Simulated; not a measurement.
# Layer-resolved density of states of Pt(210)

The density of states of Pt(210), projected onto the atoms of each layer (LDA, 16 × 14 k-points in the plane). Symbols along the top name the layers, the dashed line is the Fermi level. The brightest or darkest 1 % of values share one colour.

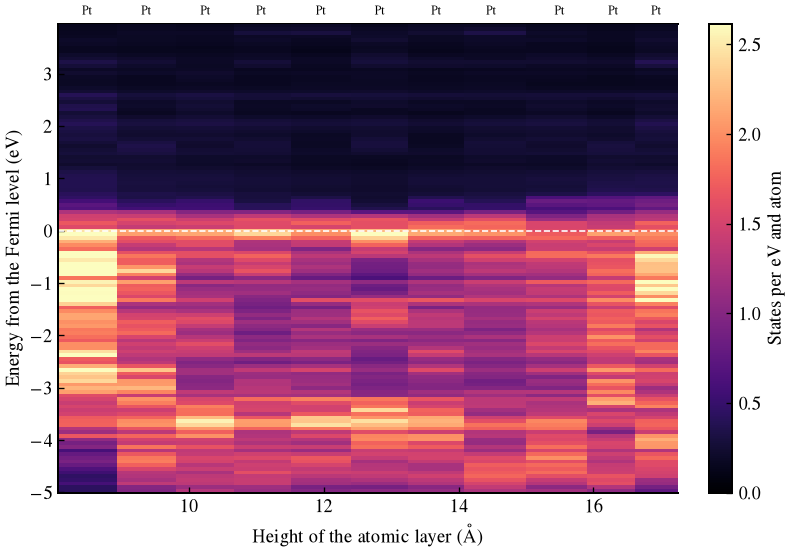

Within 1 eV of the Fermi level the lowest layer holds 1.72 states per eV and atom, the topmost 1.50 and the middle one 1.05. Near the lower face the layers keep the bulk's spacing, near the upper one they are relaxed. Spin–orbit coupling is left out.

Values given without a source come from calculations.

Measured cost: 3 min on 4 threads of Intel Xeon Platinum 8488C (Sapphire Rapids), shared host (SCF and DOS, LDA, Pt, 11 atoms, k-mesh 16×14×1, cutoff 420 eV).
